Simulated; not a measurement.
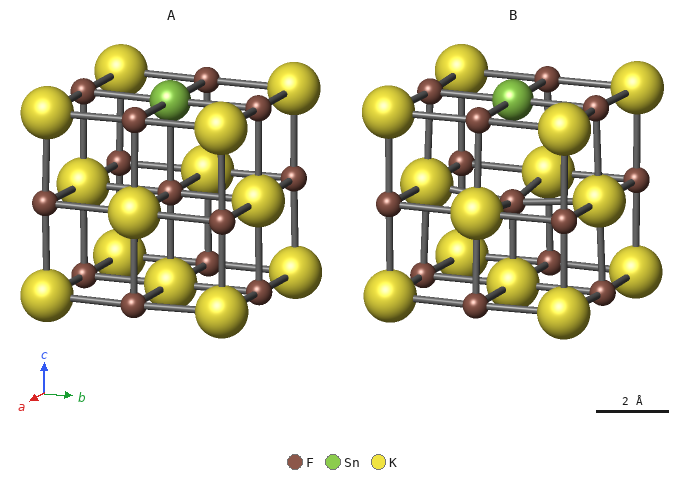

Two geometries of a defect cell of composition F$_{32}$Sn$_{2}$K$_{30}$, drawn at one scale. One is the start of a relaxation, the other its converged end. A ball-and-stick model of the atoms within 5.0 Å of the atom that moves most (axes of the cell of the calculation (origin shifted)), seen slightly off an axis.

All numbers below come from an electronic-structure code, DFT, PBEsol, PAW, plane waves. (plane-wave cutoff 420 eV; k-point mesh 1 × 1 × 1; mesh shifted by (0.25, 0.25, 0.25); no spin polarisation; atoms relaxed in a fixed cell; force threshold 0.03 eV/Å; at most 80 steps)

**Which of the two is the end point?**

Structure B is the relaxed one. The largest moves, 0.28 Å, are those of F atoms. By element the largest moves are F 0.28 Å, K 0.07 Å, Sn 0.04 Å. The cell doesn't change. Near-neighbour distances that change, for instance: F–Sn 2.630 → 2.942 Å, F–K 2.649 → 2.363 Å, F–Sn 2.671 → 2.518 Å, F–Sn 2.645 → 2.501 Å. Among the angles between lasting bonds that change: K–F–K 179.2° → 168.0°, K–F–K 89.7° → 95.8°, K–F–K 91.0° → 96.8°. After 8 geometry steps the energy has fallen by 0.623 eV per cell of the calculation. Largest force component: 0.18 eV/Å at the start, 0.017 eV/Å at the end. Cost: 21 s on 1 × NVIDIA GB300 Max-Q with 8 threads of Arm Neoverse-V2, peak memory 1.9 GiB.
